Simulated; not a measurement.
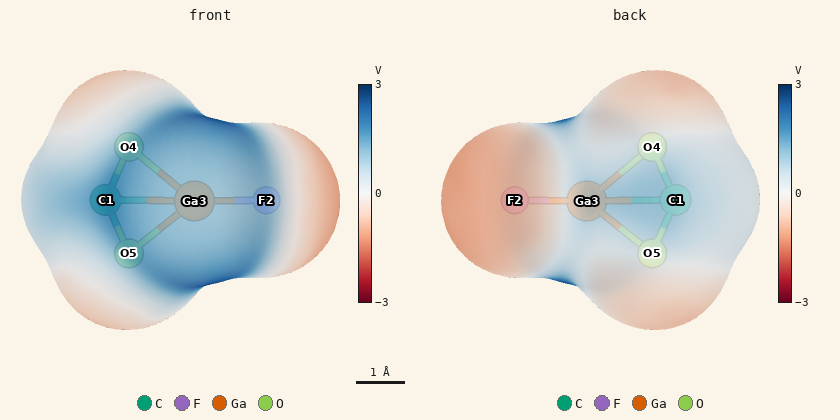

Figure. CFGaO2 (SMILES [F][Ga-]12[O][C+]1[O]2) (triplet). The electrostatic potential painted on the density surface at 0.002 e/bohr³, seen from the front and from behind; the colour scale runs from red (negative) to blue (positive).

Geometry: r2SCAN-D4/def2-SVP.

The calculation used isolated molecule in a Gaussian basis; Kohn-Sham density functional theory, functional PBE0.

```xyz
5

C     1.0914    0.8864    0.2727
F    -1.7461    2.1834   -1.0624
Ga   -0.0065    2.3884   -1.1361
O     0.7303    1.9847    0.7608
O     0.8345    0.5072   -0.8956
```

> Describe the electrostatic potential map.

The most negative region (about −1.2 V, or −28 kcal/mol for a unit charge) lies over F2, the most positive (about +2.6 V, or +60 kcal/mol for a unit charge) over Ga3.

Run time: the run behind this (5 atoms in its input) took 44 s of wall time on one thread of Intel Xeon at 2.5 GHz (Skylake/Cascade Lake). The host was shared with other jobs. The program was a development build.
